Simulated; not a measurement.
**3-layer bismuthene (AB) in a perpendicular field**

Wanted: the out-of-plane response of the 3-layer bismuthene (AB). A positive field points along +c.

Program: an electronic-structure code. Level of theory: plane-wave DFT, PBE-D4, built-in PAW. Results are calculated unless marked as measured.

### Step 1. The starting structure

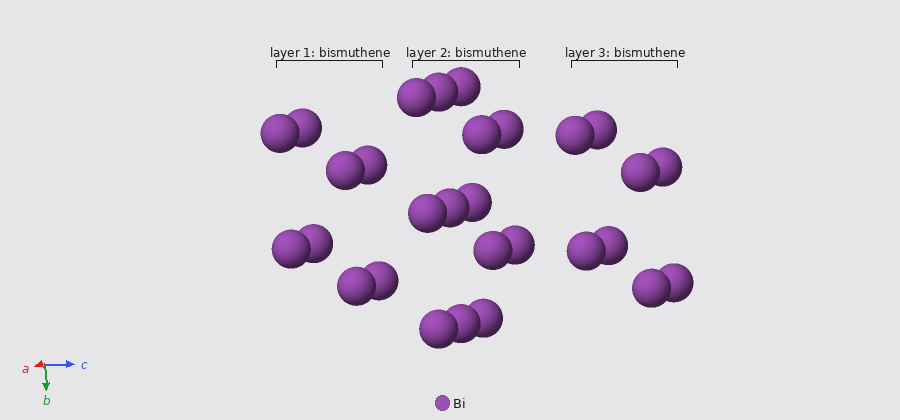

The starting structure, seen from the side, with the c axis across the page (bismuth purple). 2×2×1 cells are drawn. Some periodic images of atoms are drawn too.

The cell holds 6 atoms: 6 Bi. Its edges and angles: a = 4.340 Å, b = 4.340 Å, c = 29.220 Å, α = 90.0°, β = 90.0°, γ = 120.0°. Regions: layer 1: bismuthene, 2 atoms (2 Bi); layer 2: bismuthene, 2 atoms (2 Bi); layer 3: bismuthene, 2 atoms (2 Bi). Vacuum lies along c.

### Step 2. Relaxing the slab

The starting cell is a guess, so the in-plane lattice and the atoms are relaxed first, with the slab cut off from its images along the normal. The program lengthens the vector along the normal by itself, so c and the volume that it reports differ from the typed ones.

File input.yaml:

```yaml
crystal:
  lattice:
    - [4.34, 0.0, 0.0]
    - [-2.17, 3.7585502524, 0.0]
    - [0.0, 0.0, 29.22]
  atoms:
    - { symbol: Bi, position: [0.6666666667, 0.3333333333, 0.3080082136] }
    - { symbol: Bi, position: [0.3333333333, 0.6666666667, 0.3675564682] }
    - { symbol: Bi, position: [0.0, 0.0, 0.4702258727] }
    - { symbol: Bi, position: [0.6666666667, 0.3333333333, 0.5297741273] }
    - { symbol: Bi, position: [0.6666666667, 0.3333333333, 0.6324435318] }
    - { symbol: Bi, position: [0.3333333333, 0.6666666667, 0.6919917864] }
  periodic: [true, true, false]
kpoints:
  mp_grid: { grid: [12, 12, 1] }
hamiltonian:
  xc: pbe
  dispersion: d4
scf:
  occupations: { method: fermi_dirac, width: 0.05 }
  convergence: { dr2_threshold: 1.0e-09 }
relax:
  f_tol: 0.004
  max_steps: 90
  cell: {}
output:
  write_potential: true
  write_density: true
  volumetric_format: npy
```

Run with:

```console
$ dft run input.yaml --threads 4 --pin off --max-ram 6144MiB --backend cpu --events-out ev --progress --plain --runs-dir out
```

Numbers of over 12 decimals in the logs are rounded to 6 here.

Log:

```text
Warning: crystal.periodic: the lattice vector that does not repeat stood 0.000° off the slab's normal, 29.220 Å along it as the deck builds it. The run solves the slab on a vector along the normal, 46.240 Å long, with every atom where it was (on the deck's vector they left 18.00 Å outside them, and the widest stretch free of ions among them is 3.00 Å). A fractional position that the run reports is one of the run's ce [...]
Warning: relax.cell: scf.convergence.dr2_threshold = 1e-9 eV is looser than the 1.33247936247e-10 eV advised for a relaxation that steers and ends on the stress (1e-10 eV for each atom of the cell: 6, times the square of relax.cell.stress_2d_tol = 0.05 N/m over 21.2 Å (the atoms' height at the walk's start and 5 Å past either face), 2.356e-2 GPa, over a crystal's default 0.05). What an SCF threshold leaves in a stress goes as its square root, and in the free energy as the threshold itself, and one threshold admits the most on a small cell: [figures from the program's tests cut] Set scf.convergence.dr2_threshold to 1.33247936247e-10 eV or tighter. [rest of the remark cut]
crystal.periodic: the lattice vector that does not repeat stood 0.000° off the slab's normal, 29.220 Å along it as the deck builds it. The run solves the slab on a vector along the normal, 46.240 Å long, with every atom where it was (on the deck's vector they left 18.00 Å outside them, and the widest stretch free of ions among them is 3.00 Å). A fractional position that the run reports is one of the run's cell, which [...]
Engine: dft, aarch64-unknown-linux-gnu
Pseudopotentials: kind: paw
Pseudopotential: Bi, paw, valence charge 15, recommended cutoff 420 eV (normal), Bi.paw
Functional definition: PBE
  parameter kappa = 0.804
  parameter beta = 0.066725
  exchange = pbe_x(kappa = kappa, mu = beta*pi^2/3)
  correlation = pbe_c(beta = beta)
Crystal: 6 atoms, lattice volume = 754.272 Å³
Basis set: ecut = 420 eV, 14825 PW (Γ), exchange–correlation on 60×60×640 points (8 copies of the dense FFT grid, shifted against one another)
Bands: 54, of which v1, the nominal top of the filled ones, is band 45 counted from 1 (44 counted from 0)
Symmetry: 6 space group operations
Space group: P3m1 (ITA 156), of the structure as read, at distance tolerance 9.1e-5 Å
k-points: 19 of 144 (time reversal used)
Non-local potential: Bi, projectors of the file, l = 0: 2, l = 1: 2, l = 2: 2, l = 3: 2
PAW form: soft (Blöchl's): semilocal exchange-correlation on the pseudo side does not see the compensation charge
PAW one-centre angular grid: Bi, 590 points (default); XC on 64 Gauss nodes
Initial density: superposition of atomic densities (neutral atoms: chi_scale 0, normalization atom), corrected by the library's trained network
Initial wavefunctions: pseudopotential atomic-orbital guess
Functional: x = pbe(κ = 0.804, μ = 0.219515), c = pbe(β = 0.066725)
SCF iter   1: F=—  HF=-74380.709865 eV  |F-HF|=—  |Δ(HF+E_count)|=         —  Δρ=1.04e-3  dr2=1.65e-1  ethr=1.77e-3  ⟨swp⟩=16.5  Hψ=6671  notcnv=0  defer=6
preconditioner: auto → LDOS  [metal: Δε(μ)=0.099 eV  Ē_g=7.706 eV  σ=0.050 eV  W_gap=0.38  n_scr=106 (ndim 8)  ℏωp=7.4 eV  f_vac=0.671  D(μ)=1.50/eV (n_scr^D=8)  β→1.0]
SCF iter   2: F=—  HF=-74380.719926 eV  |F-HF|=—  |Δ(HF+E_count)|=   1.01e-2  Δρ=1.45e-3  dr2=2.04e-1  ethr=1.83e-4  ⟨swp⟩=4.9  Hψ=2422  notcnv=0  defer=27
SCF iter   3: F=—  HF=-74380.702961 eV  |F-HF|=—  |Δ(HF+E_count)|=   1.70e-2  Δρ=4.00e-4  dr2=1.07e-2  ethr=1.83e-4  ⟨swp⟩=2.0  Hψ=1194  notcnv=0  defer=27
SCF iter   4: F=—  HF=-74380.702184 eV  |F-HF|=—  |Δ(HF+E_count)|=   7.77e-4  Δρ=1.24e-4  dr2=8.27e-4  ethr=1.19e-5  ⟨swp⟩=3.1  Hψ=1863  notcnv=0  defer=27
SCF iter   5: F=—  HF=-74380.702105 eV  |F-HF|=—  |Δ(HF+E_count)|=   7.90e-5  Δρ=4.19e-5  dr2=3.68e-5  ethr=9.19e-7  ⟨swp⟩=2.8  Hψ=1956  notcnv=0  defer=27
SCF iter   6: F=—  HF=-74380.702104 eV  |F-HF|=—  |Δ(HF+E_count)|=   1.09e-6  Δρ=1.60e-5  dr2=6.57e-6  ethr=4.08e-8  ⟨swp⟩=3.2  Hψ=2063  notcnv=0  defer=27
SCF iter   7: F=—  HF=-74380.702395 eV  |F-HF|=—  |Δ(HF+E_count)|=   2.91e-4  Δρ=3.60e-6  dr2=2.95e-7  ethr=7.30e-9  ⟨swp⟩=2.7  Hψ=1981  notcnv=0  defer=27
SCF iter   8: F=—  HF=-74380.702395 eV  |F-HF|=—  |Δ(HF+E_count)|=   2.26e-7  Δρ=1.07e-6  dr2=3.52e-8  ethr=3.28e-10  ⟨swp⟩=3.2  Hψ=2038  notcnv=0  defer=27
SCF iter   9: F=—  HF=-74380.702395 eV  |F-HF|=—  |Δ(HF+E_count)|=   3.12e-8  Δρ=3.16e-7  dr2=1.80e-9  ethr=3.91e-11  ⟨swp⟩=3.1  Hψ=1976  notcnv=0  defer=27
SCF iter  10: F=-74380.702395 eV  HF=-74380.702395 eV  |F-HF|=5.97e-10  |Δ(HF+E_count)|=   3.78e-9  Δρ=1.03e-7  dr2=2.93e-10  ethr=1.11e-12  ⟨swp⟩=11.9  Hψ=8493  notcnv=0
SCF 1 converged in 10 iterations: F = -74380.702395 eV  dr2 = 2.93e-10
  greatest PAW one-centre occupation: 0.987 electrons in one spin orbital (limit 2), on the Bi atom at site 2 (counted from 0), in its partial waves of l = 2
relax step   1: F+E_penalty+E_count = -74380.70239545 eV  Δ(F+E_penalty+E_count) = +0.000e0 eV  max|allowed force component| = 1.270e0 eV/Å  Δτ_max = 0.0000 Å  P = -0.318 N/m  Ω = 754.272 Å³  fix = [c, alpha, beta]  reactions: c +0.000 N/m  (10 SCF iters, accepted)
Crystal: 6 atoms, lattice volume = 755.481 Å³
Basis set: ecut = 420 eV, 14837 PW (Γ), exchange–correlation on 60×60×640 points (8 copies of the dense FFT grid, shifted against one another)
Initial density: handed on by an earlier stage of this run
Initial wavefunctions: those handed on with the density
iter 1 solved again at ethr=7.65e-5 eV; its pass at ethr=3.10e-3 eV (dr2=6.89e-2 eV) is discarded
SCF iter   1: F=—  HF=-74380.966229 eV  |F-HF|=—  |Δ(HF+E_count)|=         —  Δρ=2.60e-3  dr2=6.76e-2  ethr=7.65e-5  ⟨swp⟩=3.0  Hψ=6169  notcnv=0
preconditioner: auto → LDOS  [metal: Δε(μ)=0.097 eV  Ē_g=7.750 eV  σ=0.050 eV  W_gap=0.42  n_scr=106 (ndim 8)  ℏωp=7.4 eV  f_vac=0.671  D(μ)=1.42/eV (n_scr^D=8)  β→1.0]
SCF iter   2: F=—  HF=-74380.971069 eV  |F-HF|=—  |Δ(HF+E_count)|=   4.84e-3  Δρ=1.10e-3  dr2=8.53e-2  ethr=7.51e-5  ⟨swp⟩=3.6  Hψ=2173  notcnv=0
SCF iter   3: F=—  HF=-74380.962417 eV  |F-HF|=—  |Δ(HF+E_count)|=   8.65e-3  Δρ=4.71e-4  dr2=1.27e-2  ethr=7.51e-5  ⟨swp⟩=3.0  Hψ=1467  notcnv=0
SCF iter   4: F=—  HF=-74380.961295 eV  |F-HF|=—  |Δ(HF+E_count)|=   1.12e-3  Δρ=1.50e-4  dr2=4.22e-4  ethr=1.41e-5  ⟨swp⟩=2.5  Hψ=1369  notcnv=0
SCF iter   5: F=—  HF=-74380.961179 eV  |F-HF|=—  |Δ(HF+E_count)|=   1.16e-4  Δρ=3.56e-5  dr2=5.54e-5  ethr=4.68e-7  ⟨swp⟩=2.9  Hψ=2041  notcnv=0
SCF iter   6: F=—  HF=-74380.961203 eV  |F-HF|=—  |Δ(HF+E_count)|=   2.47e-5  Δρ=1.77e-5  dr2=1.41e-5  ethr=6.15e-8  ⟨swp⟩=2.2  Hψ=1905  notcnv=0
[...]
SCF 3 converged in 10 iterations: F = -74381.028924 eV  dr2 = 2.00e-10
relax step   3: F+E_penalty+E_count = -74381.02892418 eV  Δ(F+E_penalty+E_count) = -6.743e-2 eV  max|allowed force component| = 1.450e-1 eV/Å  Δτ_max = 0.1344 Å  P = +0.187 N/m  Ω = 754.203 Å³  energy of the carried Pulay correction = +3.549e-6 eV  fix = [c, alpha, beta]  reactions: c +0.000 N/m  (10 SCF iters, accepted)
[...]
relax step   4: F+E_penalty+E_count = -74381.03681222 eV  Δ(F+E_penalty+E_count) = -7.888e-3 eV  max|allowed force component| = 8.586e-2 eV/Å  Δτ_max = 0.1613 Å  P = -0.154 N/m  Ω = 768.982 Å³  energy of the carried Pulay correction = -7.456e-4 eV  fix = [c, alpha, beta]  reactions: c -0.000 N/m  (10 SCF iters, accepted)
[...]
relax step   5: F+E_penalty+E_count = -74381.04198710 eV  Δ(F+E_penalty+E_count) = -5.175e-3 eV  max|allowed force component| = 3.967e-2 eV/Å  Δτ_max = 0.0785 Å  P = -0.038 N/m  Ω = 762.162 Å³  energy of the carried Pulay correction = -4.017e-4 eV  fix = [c, alpha, beta]  reactions: c -0.000 N/m  (10 SCF iters, accepted)
[...]
relax step   6: F+E_penalty+E_count = -74381.04253927 eV  Δ(F+E_penalty+E_count) = -5.522e-4 eV  max|allowed force component| = 6.223e-3 eV/Å  Δτ_max = 0.0147 Å  P = +0.008 N/m  Ω = 762.057 Å³  energy of the carried Pulay correction = -3.964e-4 eV  fix = [c, alpha, beta]  reactions: c +0.000 N/m  (8 SCF iters, accepted)
[...]
relax step   7: F+E_penalty+E_count = -74381.04257249 eV  Δ(F+E_penalty+E_count) = -3.322e-5 eV  max|allowed force component| = 1.112e-2 eV/Å  Δτ_max = 0.0095 Å  P = -0.012 N/m  Ω = 761.996 Å³  energy of the carried Pulay correction = -3.933e-4 eV  fix = [c, alpha, beta]  reactions: c -0.000 N/m  (7 SCF iters, accepted)
[...]
relax step   8: F+E_penalty+E_count = -74381.04258282 eV  Δ(F+E_penalty+E_count) = -1.033e-5 eV  max|allowed force component| = 2.385e-3 eV/Å  Δτ_max = 0.0016 Å  P = +0.000 N/m  Ω = 762.000 Å³  energy of the carried Pulay correction = -3.935e-4 eV  fix = [c, alpha, beta]  reactions: c +0.000 N/m  (6 SCF iters, accepted)
Initial wavefunctions: pseudopotential atomic-orbital guess (no wavefunctions were taken with the density)
iter 1 solved again at ethr=5.23e-7 eV; its pass at ethr=3.10e-3 eV (dr2=4.71e-4 eV) is discarded
SCF iter   1: F=—  HF=-74381.040832 eV  |F-HF|=—  |Δ(HF+E_count)|=         —  Δρ=4.27e-5  dr2=4.31e-7  ethr=5.23e-7  ⟨swp⟩=5.5  Hψ=10388  notcnv=0
eigensolver tolerance schedule: the retry pair's looser diagonalisation over-reported the residual by 1091.84 of it (diagonalisation noise at 0.23 of the residual, at the tolerance the schedule requests for it); recorded, not acted on — ethr = c·dr2/N_el stays at c = 1.0e-1
preconditioner: auto → LDOS  [metal: Δε(μ)=0.015 eV  Ē_g=7.734 eV  σ=0.050 eV  W_gap=0.08  n_scr=106 (ndim 8)  ℏωp=7.3 eV  f_vac=0.673  D(μ)=1.39/eV (n_scr^D=8)  β→1.0]
SCF iter   2: F=—  HF=-74381.042975 eV  |F-HF|=—  |Δ(HF+E_count)|=   2.14e-3  Δρ=3.34e-6  dr2=2.03e-7  ethr=4.79e-10  ⟨swp⟩=5.4  Hψ=3790  notcnv=0
SCF iter   3: F=—  HF=-74381.042966 eV  |F-HF|=—  |Δ(HF+E_count)|=   8.82e-6  Δρ=1.67e-6  dr2=1.01e-7  ethr=2.26e-10  ⟨swp⟩=2.5  Hψ=1902  notcnv=0
SCF iter   4: F=—  HF=-74381.042974 eV  |F-HF|=—  |Δ(HF+E_count)|=   8.46e-6  Δρ=5.65e-7  dr2=1.57e-8  ethr=1.12e-10  ⟨swp⟩=2.9  Hψ=1398  notcnv=0
SCF iter   5: F=-74381.042975 eV  HF=-74381.042975 eV  |F-HF|=2.79e-8  |Δ(HF+E_count)|=   2.95e-7  Δρ=1.14e-7  dr2=5.32e-10  ethr=1.11e-12  ⟨swp⟩=15.3  Hψ=10377  notcnv=0
SCF 9 converged in 5 iterations: F = -74381.042975 eV  dr2 = 5.32e-10
relax step   9: F+E_penalty+E_count = -74381.04297454 eV  Δ(F+E_penalty+E_count) = -3.917e-4 eV  max|allowed force component| = 2.372e-3 eV/Å  Δτ_max = 0.0000 Å  P = -0.001 N/m  Ω = 762.000 Å³  fix = [c, alpha, beta]  reactions: c -0.000 N/m  stress off target by 8.25e-4 N/m on what of the cell is left free  SCF on the basis re-selected at this cell (its energy is not comparable with the rows above)  (5 SCF iters)
basis re-selected at this cell: Δ(F+E_penalty+E_count) = -3.917e-4 eV, ΔP = -0.001 N/m vs the last step (what re-selecting the basis moved, of the pressure what is left beyond the Pulay correction that the steps carried, after the strain that the cell walked since its last selection, with what the two solves' SCF thresholds leave and, on support functions, any second-order correction that the steps lacked; it is no m [...]
WARN: The output density's exchange-correlation potential varies sharply where the density is thin. Do not read a vacuum level from v_tot or v_xc, or from such a field of the output density. On a cell that repeats whose density bears no net charge and no dipole along the vacuum's axis use v_es (v_loc + v_h of the components); under efield.dipole_correction with no amplitude use v_es + v_field, which holds any externa [...]
SCF converged after 5 iterations
Free energy (F): -74381.042975 eV
Harris-Foulkes:  -74381.042975 eV  (|F-HF|=2.79e-8)
Internal energy: -74381.032707 eV  (E = F + TS)
E sigma→0 (E₀):  -74381.037841 eV
Entropy (-TS):   -0.010268 eV (-1.711 meV/atom)
Fermi energy:    -3.761521 eV
--- Per-component energies (eV) ---
  E_band       = -1882.831676
  E_kinetic    = 1814.756052
  E_local      = -320312.086261  (includes V_loc(G=0)·N_el)
  E_nonlocal   = 3355.699701
  E_hartree    = 157918.911031
  E_xc         = -905.630223
  E_vxc        = -862.703537  (∫ρ·V_xc dr)
  E_paw        = -63979.257454  (= ΣΔE_a)
  E_vpaw       = -1716.310537  (= ΣTr[D̂ρ^β])
  E_aug_tail   = -0.002613  (compensation charges beyond the density's cutoff)
  E_ewald      = 147728.843031
  E_disp       = -2.265970  (pairwise vdW)
  E_smearing   = -0.010268  (= −TS)
  E_closure    = 0.000000  (closes the sum)
  Σ components = -74381.042975   (vs F -74381.042975, Δ=0.00e0)
--- Forces (eV/Å), atoms counted from 1 ---
  atom   1  Bi     0.00000000    -0.00000000     0.00050724
  atom   2  Bi     0.00000000     0.00000000    -0.00042687
  atom   3  Bi     0.00000000    -0.00000000     0.00073510
  atom   4  Bi    -0.00000000     0.00000000    -0.00046557
  atom   5  Bi     0.00000000     0.00000000    -0.00237239
  atom   6  Bi     0.00000000     0.00000000     0.00202169
  max |Σ_I F_I| component: 8.02e-7 eV/Å
--- 2D stress c σ (N/m, compression-positive) ---
       -0.000825      -0.000000      -0.000000
        0.000000      -0.000825       0.000000
       -0.000000       0.000000      -0.000000
  P = ½ c Tr σ = -0.0008 N/m
--- Band table (eV; the first three rows and the last of 19) ---
  k-point 0: bands = [... 41 lower, -4.3536, -4.2169, -4.2169, -4.1979, -4.0074, -2.7483, -2.3058, -2.3058, ... 5 higher]
  k-point 1: bands = [... 41 lower, -4.4867, -4.4544, -4.3157, -3.7574, -3.3205, -2.8669, -2.3346, -2.1924, ... 5 higher]
  k-point 2: bands = [... 41 lower, -4.8102, -4.6624, -4.5816, -4.1615, -3.1832, -2.8940, -2.2514, -1.9961, ... 5 higher]
  k-point 18: bands = [... 41 lower, -6.2868, -6.1274, -6.0374, -5.3971, -3.1223, -2.9018, -2.5422, -2.1882, ... 5 higher]
  the weakly bound empty levels are not read free of the cell's end (no_gap_told)
--- Relaxed structure (8 steps of the walk, 8 accepted, 1 SCFs on fresh bases) ---
  F+E_penalty+E_count = -74381.04297454 eV   max|allowed force component| = 2.372e-3 eV/Å   (the final SCF, on the basis selected at the relaxed cell)
  cell:  # Å, volume = 761.9996 Å³
    - [4.362176, 0, 0]
    - [-2.181088, 3.777755, 0]
    - [0, 0, 46.239999994432]
  atoms:
    - { symbol: Bi, position: [0.666667, 0.333333, 0.199396] }
    - { symbol: Bi, position: [0.333333, 0.666667, 0.236288] }
    - { symbol: Bi, position: [-2.4671622769088904e-17, -1.8503717076816678e-17, 0.289761] }
    - { symbol: Bi, position: [0.666667, 0.333333, 0.326600] }
    - { symbol: Bi, position: [0.666667, 0.333333, 0.403380] }
    - { symbol: Bi, position: [0.333333, 0.666667, 0.440337] }
```

Wall time 6 min (4 threads of Arm Neoverse V2, shared host); peak memory 1.5 GiB.

The steps of the relaxation:

```tsv
step	energy less that of the first step (eV)	largest force component (eV/Å)	volume (Å³)
1	0.0000	1.2703	754.27
2	-0.2591	0.3970	755.48
3	-0.3265	0.1450	754.20
4	-0.3344	0.0859	768.98
5	-0.3396	0.0397	762.16
6	-0.3401	0.0062	762.06
7	-0.3402	0.0111	762.00
8	-0.3402	0.0024	762.00
9*	-0.3406	0.0024	762.00
```

Relaxation steps marked * repeat the geometry before them on a plane-wave basis chosen anew for their cell, so energy and pressure can jump there.

The run keeps the 6 symmetry operations that it works with, so distortions that break them were not tested.

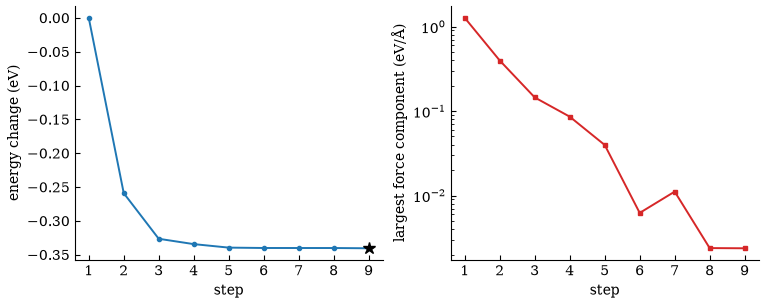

Energy and largest force along the relaxation. Stars mark steps on a basis chosen anew.

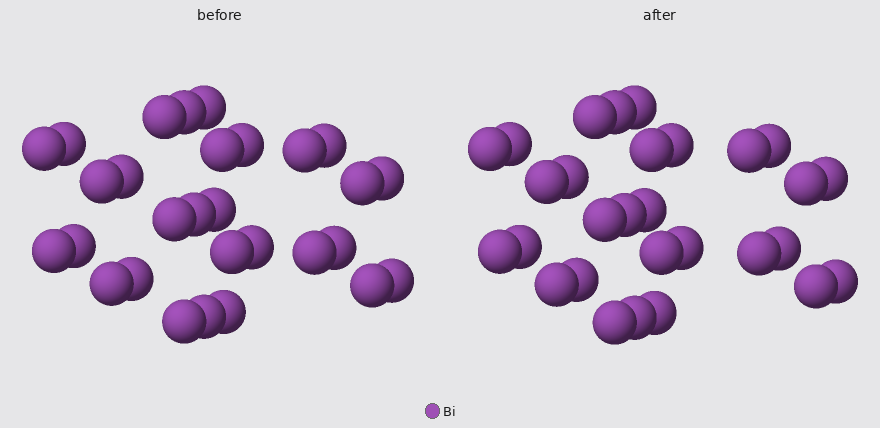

The structure before and after the relaxation, drawn at the same scale.

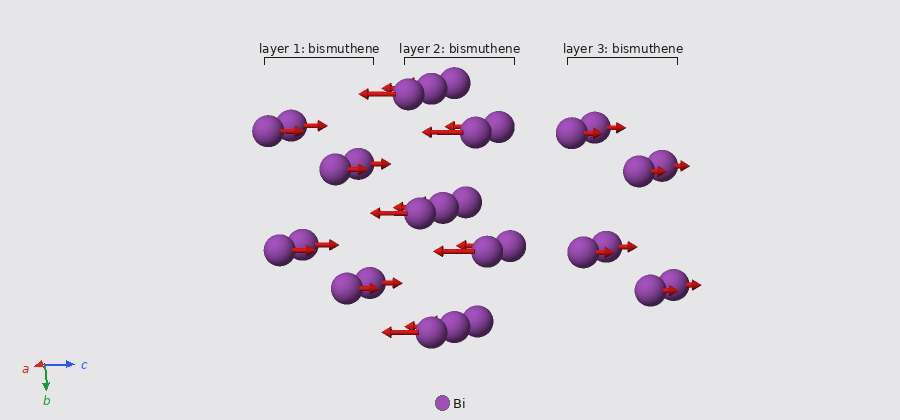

Displacements in the relaxation, exaggerated, measured against the changing cell; the longest in the cell stands for 0.38 Å. 2×2×1 cells are drawn. Some periodic images of atoms are drawn too.

```tsv
cell as run	before	after	change
a (Å)	4.340	4.362	+0.5 %
b (Å)	4.340	4.362	+0.5 %
```

The atoms that moved most (Å, along periodic axes as changes of fractional coordinates times the final cell, across vacuum about the mean position):

```tsv
atom	dx	dy	dz	length
Bi4	0.000	0.000	-0.378	0.378
Bi3	0.000	0.000	-0.341	0.341
Bi1	0.000	0.000	0.220	0.220
Bi2	0.000	0.000	0.186	0.186
Bi5	0.000	0.000	0.172	0.172
Bi6	0.000	0.000	0.141	0.141
```

The relaxed structure:

```cif
data_structure
_symmetry_space_group_name_H-M 'P 1'
_symmetry_Int_Tables_number 1
_cell_length_a 4.3622
_cell_length_b 4.3622
_cell_length_c 46.2400
_cell_angle_alpha 90.000
_cell_angle_beta 90.000
_cell_angle_gamma 120.000
_cell_volume 762.00
loop_
_atom_site_label
_atom_site_type_symbol
_atom_site_fract_x
_atom_site_fract_y
_atom_site_fract_z
_atom_site_occupancy
Bi1 Bi 0.66667 0.33333 0.19940 1
Bi2 Bi 0.33333 0.66667 0.23629 1
Bi3 Bi 0.00000 0.00000 0.28976 1
Bi4 Bi 0.66667 0.33333 0.32660 1
Bi5 Bi 0.66667 0.33333 0.40338 1
Bi6 Bi 0.33333 0.66667 0.44034 1
```

This step gave:

* energy at zero smearing: -74381.0378 eV

The lattice constant a goes from 4.340 to 4.362 Å.

[end of part 1 of 3]

[Logs are printed without paths, hosts, clocks, repeated set-up lines and the standing remarks that a program may print on its own settings, such as how far it seeks lower states.]

[Hosts, paths, dates, database ids (printed as entryN), source tags and the programs' standing remarks are cut or masked in the printed files.]

[Maps of the electrostatic potential energy from the program leave out the sawtooth potential of an applied field or a dipole correction, so their vacuum need not be flat; planar profiles and work functions include it.]
